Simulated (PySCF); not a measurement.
# C7H6F2N radical: open-shell or spin-flip excitations

Wanted: open-shell or spin-flip excitations for C7H6F2N radical (`[NH]c1cccc(C(F)F)c1`).

Programs: PySCF 2.14.0, with routines of our own; each step states its level. All values are computed. Atoms count from 0.

## 1. The starting structure

16 atoms, charge 0, multiplicity 2; geometry from: GFN2-xTB.

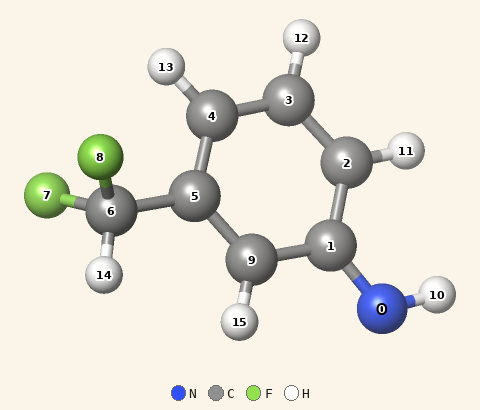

The starting geometry (nitrogen blue, carbon grey, fluorine green, hydrogen white).

## 2. Open-shell or spin-flip excitations: unrestricted TDA B3LYP/def2-SVP

The job: settings as JSON, then the geometry in Å.

```
{"job": {"kind": "uabs", "xc": "B3LYP", "basis": "def2-SVP", "nstates": 10, "tda": true}, "charge": 0, "multiplicity": 2}
N     -1.953236    -0.457119    -2.089666
C     -1.293587    -0.264457    -0.981715
C     -1.873245    -0.206698     0.329844
C     -1.094334     0.007898     1.436385
C      0.283283     0.170860     1.311408
C      0.880924     0.118875     0.045539
C      2.372887     0.299040    -0.052816
F      3.025192    -0.665937     0.647598
F      2.756445     1.478164     0.502087
C      0.124910    -0.092586    -1.078074
H     -2.955616    -0.571932    -1.954340
H     -2.942780    -0.336346     0.423675
H     -1.544647     0.052929     2.417068
H      0.897965     0.338769     2.182295
H      2.747438     0.276336    -1.087126
H      0.560803    -0.138853    -2.063572
```

With the program's defaults for keys left out, this is: unrestricted TDA B3LYP/def2-SVP, vertical, gas phase, core orbitals frozen in the response.

Command:

```console
$ OMP_NUM_THREADS=1 python excited_run.py task.json out
```

The driver reads the jobs from task.json and runs them one after another.

Standard output:

```text
coarse grid: 14560 points
cycle   1  E = -524.1435833285  dE =  1.612e+00  |g| = 5.662e-01  |ddm| = 3.683e+00
cycle   2  E = -523.9954771524  dE =  1.481e-01  |g| = 8.687e-01  |ddm| = 1.547e+00
cycle   3  E = -524.2640032279  dE = -2.685e-01  |g| = 1.015e-01  |ddm| = 9.672e-01
cycle   4  E = -524.2683025785  dE = -4.299e-03  |g| = 6.169e-02  |ddm| = 1.843e-01
cycle   5  E = -524.2704230896  dE = -2.121e-03  |g| = 1.864e-02  |ddm| = 9.800e-02
cycle   6  E = -524.2706901087  dE = -2.670e-04  |g| = 8.263e-03  |ddm| = 3.244e-02
cycle   7  E = -524.2707789112  dE = -8.880e-05  |g| = 4.642e-03  |ddm| = 1.992e-02
cycle   8  E = -524.2708012122  dE = -2.230e-05  |g| = 2.305e-03  |ddm| = 1.046e-02
cycle   9  E = -524.2708057846  dE = -4.572e-06  |g| = 7.072e-04  |ddm| = 4.705e-03
final grid: 144888 points
cycle  10  E = -524.3542884739  dE = -4.461e-05  |g| = 4.946e-03  |ddm| = 3.834e-02
cycle  11  E = -524.3542822561  dE =  6.218e-06  |g| = 6.557e-03  |ddm| = 1.349e-02
cycle  12  E = -524.3542993959  dE = -1.714e-05  |g| = 7.094e-04  |ddm| = 7.312e-03
cycle  13  E = -524.3542996071  dE = -2.113e-07  |g| = 1.566e-04  |ddm| = 9.219e-04
cycle  14  E = -524.3542996184  dE = -1.126e-08  |g| = 9.150e-05  |ddm| = 2.641e-04
cycle  15  E = -524.3542996235  dE = -5.087e-09  |g| = 2.443e-05  |ddm| = 1.330e-04
cycle  16  E = -524.3542996242  dE = -7.208e-10  |g| = 1.658e-05  |ddm| = 6.003e-05
converged SCF energy = -524.3542996242

Static polarisability (au): isotropic 79.229, principal 40.486 86.274 110.927

<S^2> of the reference = 0.7905 (exact 0.7500)

Excitations
state   eV       nm        f      <S^2>   main configurations
  1   2.0422    607.1   0.00104   0.812   Hb->Lb 0.96
  2   3.0649    404.5   0.00422   0.824   H-1b->Lb 0.82, Ha->La 0.17
  3   3.6488    339.8   0.01571   0.814   H-2b->Lb 0.62, Ha->L+1a 0.32
  4   4.3101    287.7   0.05807   0.905   Ha->La 0.73, H-1b->Lb 0.14
  5   4.7240    262.5   0.00266   2.632   H-2a->La 0.49, H-1b->L+1b 0.42
  6   4.9257    251.7   0.00017   0.836   H-3b->Lb 0.91
  7   5.4741    226.5   0.00002   2.607   Hb->L+1b 0.66, H-1a->La 0.28
  8   5.6109    221.0   0.00121   0.905   H-1a->La 0.68, Hb->L+1b 0.29
  9   5.6506    219.4   0.21759   0.840   Ha->L+1a 0.50, H-2b->Lb 0.26, H-1b->L+1b 0.13
 10   5.8239    212.9   0.00011   1.381   H-5b->Lb 0.68, H-1a->L+1a 0.17
```

Wall time 2.4 min (1 thread of Intel Xeon at 2.50GHz, shared host); peak memory 0.67 GiB.

In short:

```tsv
quantity	value
⟨S²⟩	0.790
```

Löwdin spin populations:

N0 0.54; C1 -0.10; C2 0.24; C3 -0.10; C4 0.29; C5 -0.09; C6 0.00; F7 0.00; F8 0.00; C9 0.22; H10 0.00; H11 0.00; H12 0.00; H13 0.00; H14 0.00; H15 0.00

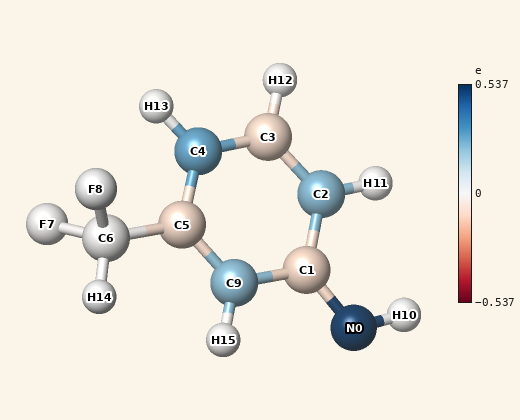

Löwdin spin populations, as colours on the atoms.

## 3. Open-shell or spin-flip excitations: unrestricted TDDFT B3LYP/def2-SVP

The job, as its differences from that of step 2:

```diff
@@ -1,2 +1,2 @@
-{"job": {"kind": "uabs", "xc": "B3LYP", "basis": "def2-SVP", "nstates": 10, "tda": true}, "charge": 0, "multiplicity": 2}
+{"job": {"kind": "uabs", "xc": "B3LYP", "basis": "def2-SVP", "nstates": 10, "tda": false, "max_iter": 1, "scf": {"max_cycle": 71}}, "charge": 0, "multiplicity": 2}
 N     -1.953236    -0.457119    -2.089666
```

With the program's defaults for keys left out, this is: unrestricted TDDFT B3LYP/def2-SVP, vertical, gas phase, core orbitals frozen in the response.

Standard output:

```text
final grid: 144888 points
cycle   1  E = -524.2266022907  dE =  1.620e+00  |g| = 5.684e-01  |ddm| = 3.691e+00
cycle   2  E = -524.0753696455  dE =  1.512e-01  |g| = 8.758e-01  |ddm| = 1.551e+00
cycle   3  E = -524.3475832635  dE = -2.722e-01  |g| = 1.008e-01  |ddm| = 9.738e-01
cycle   4  E = -524.3517967340  dE = -4.213e-03  |g| = 6.181e-02  |ddm| = 1.841e-01
cycle   5  E = -524.3539220754  dE = -2.125e-03  |g| = 1.858e-02  |ddm| = 9.849e-02
cycle   6  E = -524.3541858034  dE = -2.637e-04  |g| = 8.218e-03  |ddm| = 3.236e-02
cycle   7  E = -524.3542726971  dE = -8.689e-05  |g| = 4.617e-03  |ddm| = 1.973e-02
cycle   8  E = -524.3542945794  dE = -2.188e-05  |g| = 2.279e-03  |ddm| = 1.037e-02
cycle   9  E = -524.3542990266  dE = -4.447e-06  |g| = 6.966e-04  |ddm| = 4.657e-03
cycle  10  E = -524.3542994011  dE = -3.745e-07  |g| = 3.451e-04  |ddm| = 1.149e-03
cycle  11  E = -524.3542995606  dE = -1.595e-07  |g| = 1.984e-04  |ddm| = 9.154e-04
cycle  12  E = -524.3542995976  dE = -3.697e-08  |g| = 1.289e-04  |ddm| = 4.112e-04
cycle  13  E = -524.3542996181  dE = -2.049e-08  |g| = 9.546e-05  |ddm| = 4.466e-04
cycle  14  E = -524.3542996232  dE = -5.074e-09  |g| = 3.552e-05  |ddm| = 1.666e-04
cycle  15  E = -524.3542996244  dE = -1.214e-09  |g| = 1.600e-05  |ddm| = 9.265e-05
cycle  16  E = -524.3542996246  dE = -1.878e-10  |g| = 8.144e-06  |ddm| = 3.073e-05
converged SCF energy = -524.3542996246

Static polarisability (au): isotropic 79.229, principal 40.486 86.274 110.927

<S^2> of the reference = 0.7905 (exact 0.7500)

Excitations
state   eV       nm        f      <S^2>   main configurations
  1   2.1217    584.4   0.00159   0.807   Hb->Lb 0.98
  2   3.1537    393.1   0.00272   0.805   H-1b->Lb 0.79, Ha->La 0.21
  3   3.7353    331.9   0.01001   0.822   H-2b->Lb 0.60, Ha->L+1a 0.36
  4   4.5419    273.0   0.05822   0.933   Ha->La 0.70, H-1b->Lb 0.18
  5   4.8240    257.0   0.00194   2.651   H-2a->La 0.51, H-1b->L+1b 0.43
  6   4.9656    249.7   0.00028   0.817   H-3b->Lb 0.93
  7   5.5197    224.6   0.00010   2.613   Hb->L+1b 0.70, H-1a->La 0.27
  8   5.6389    219.9   0.00122   0.916   H-1a->La 0.72, Hb->L+1b 0.27
  9   5.9027    210.0   0.00004   1.204   H-5b->Lb 0.77, H-1a->L+1a 0.14
 10   5.9176    209.5   0.00011   0.957   H-4b->Lb 0.82
```

Wall time 2.2 min (1 thread of Intel Xeon at 2.50GHz, shared host); peak memory 0.68 GiB.

Diagnosis: The run did not converge. Numbers from the part that failed are no properties of the molecule.

## 4. Open-shell or spin-flip excitations: unrestricted TDA B3LYP/def2-SVP in tetrahydrofuran

The job, as its differences from that of step 3:

```diff
@@ -1,2 +1,2 @@
-{"job": {"kind": "uabs", "xc": "B3LYP", "basis": "def2-SVP", "nstates": 10, "tda": false, "max_iter": 1, "scf": {"max_cycle": 71}}, "charge": 0, "multiplicity": 2}
+{"job": {"kind": "uabs", "xc": "B3LYP", "basis": "def2-SVP", "nstates": 15, "tda": true, "solvent": "tetrahydrofuran"}, "charge": 0, "multiplicity": 2}
 N     -1.953236    -0.457119    -2.089666
```

Method: unrestricted TDA B3LYP/def2-SVP, vertical, IEF-PCM tetrahydrofuran (non-equilibrium linear response), core orbitals frozen in the response.

Standard output:

```text
coarse grid: 14560 points
cycle   1  E = -524.1598140583  dE =  1.596e+00  |g| = 5.552e-01  |ddm| = 3.692e+00
cycle   2  E = -524.0390237276  dE =  1.208e-01  |g| = 8.223e-01  |ddm| = 1.333e+00
cycle   3  E = -524.2759408674  dE = -2.369e-01  |g| = 7.309e-02  |ddm| = 8.120e-01
cycle   4  E = -524.2783389280  dE = -2.398e-03  |g| = 4.520e-02  |ddm| = 1.258e-01
cycle   5  E = -524.2794938236  dE = -1.155e-03  |g| = 1.438e-02  |ddm| = 6.600e-02
cycle   6  E = -524.2796754083  dE = -1.816e-04  |g| = 7.244e-03  |ddm| = 2.376e-02
cycle   7  E = -524.2797484762  dE = -7.307e-05  |g| = 2.869e-03  |ddm| = 1.775e-02
cycle   8  E = -524.2797598524  dE = -1.138e-05  |g| = 1.560e-03  |ddm| = 8.026e-03
cycle   9  E = -524.2797617912  dE = -1.939e-06  |g| = 4.490e-04  |ddm| = 2.869e-03
final grid: 144888 points
cycle  10  E = -524.3631732092  dE = -4.547e-05  |g| = 4.776e-03  |ddm| = 3.880e-02
cycle  11  E = -524.3631680704  dE =  5.139e-06  |g| = 6.304e-03  |ddm| = 1.164e-02
cycle  12  E = -524.3631830500  dE = -1.498e-05  |g| = 6.578e-04  |ddm| = 6.308e-03
cycle  13  E = -524.3631832410  dE = -1.910e-07  |g| = 1.339e-04  |ddm| = 8.306e-04
cycle  14  E = -524.3631832493  dE = -8.354e-09  |g| = 7.373e-05  |ddm| = 2.267e-04
cycle  15  E = -524.3631832526  dE = -3.239e-09  |g| = 2.148e-05  |ddm| = 9.923e-05
cycle  16  E = -524.3631832530  dE = -4.609e-10  |g| = 1.097e-05  |ddm| = 4.105e-05
converged SCF energy = -524.3631832530

Static polarisability (au): isotropic 102.224, principal 48.673 110.851 147.148

<S^2> of the reference = 0.7895 (exact 0.7500)

Excitations
state   eV       nm        f      <S^2>   main configurations
  1   2.1588    574.3   0.00116   0.811   Hb->Lb 0.97
  2   3.0102    411.9   0.00627   0.820   H-1b->Lb 0.85, Ha->La 0.13
  3   3.6392    340.7   0.02360   0.810   H-2b->Lb 0.64, Ha->L+1a 0.29
  4   4.2930    288.8   0.07243   0.890   Ha->La 0.75, H-1b->Lb 0.12
  5   4.7165    262.9   0.00451   2.627   H-2a->La 0.49, H-1b->L+1b 0.41
  6   4.8945    253.3   0.00021   0.831   H-3b->Lb 0.90
  7   5.5440    223.6   0.32380   0.856   Ha->L+1a 0.56, H-2b->Lb 0.26, H-1b->L+1b 0.10
  8   5.6053    221.2   0.00018   2.311   Hb->L+1b 0.50, H-1a->La 0.26, H-5b->Lb 0.20
  9   5.7328    216.3   0.00045   1.155   H-1a->La 0.47, H-5b->Lb 0.34, H-4b->Lb 0.15
 10   5.7816    214.4   0.00000   0.857   Hb->L+1b 0.43, H-1a->La 0.23, H-5b->Lb 0.18, H-4b->Lb 0.13
 11   5.8397    212.3   0.00007   1.059   H-4b->Lb 0.56, H-5b->Lb 0.22
 12   6.0022    206.6   0.03850   1.268   H-6b->Lb 0.62, H-3a->L+1a 0.10
 13   6.0582    204.7   0.00596   2.567   H-2a->L+1a 0.50, H-1b->L+2b 0.20, H-2b->L+1b 0.17
 14   6.0918    203.5   0.00031   2.340   H-1a->L+1a 0.70, Hb->L+2b 0.16
 15   6.4985    190.8   0.00298   0.954   Hb->L+2b 0.74, H-1a->L+1a 0.21
```

It took 2.5 min on 1 thread of Intel Xeon at 2.50GHz, shared host; peak memory 0.78 GiB.

From this job:

```tsv
quantity	value
⟨S²⟩	0.789
```

## 5. Outcome

| quantity | value |
| --- | --- |
| lowest and brightest state of nearly pure spin, of 10 (step 2, unrestricted TDA B3LYP/def2-SVP) | 2.04 eV; 5.65 eV, f = 0.218 |
| lowest and brightest state of nearly pure spin, of 15 (step 4, unrestricted TDA B3LYP/def2-SVP in tetrahydrofuran) | 2.16 eV; 5.54 eV, f = 0.324 |
| runs | 1 failed, 0 ended on unsound input |

In words: States whose ⟨S²⟩ lies well above the reference's are mixtures of spin states, an artefact of the unrestricted response, and are left out of the summary. The lowest state of nearly pure spin runs from 2.04 to 2.16 eV over the runs.
